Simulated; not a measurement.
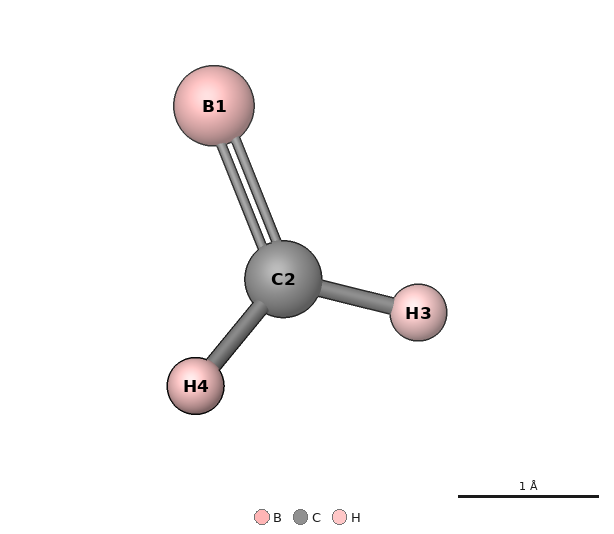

(Drawn from a calculation with the program.)

Orthographic view. Atoms fade into the background with distance from the viewer. State: neutral, doublet. Geometry: moved along internal coordinates away from the minimum.

Give the distance matrix in Å.

```tsv
atom	B1	C2	H3	H4
B1	0.00			
C2	1.38	0.00		
H3	2.10	1.01	0.00	
H4	2.16	1.09	1.79	0.00
```

The run behind this (4 atoms in its input) needed 1.6 s on 2 threads (processor not recorded). The program was a development build.
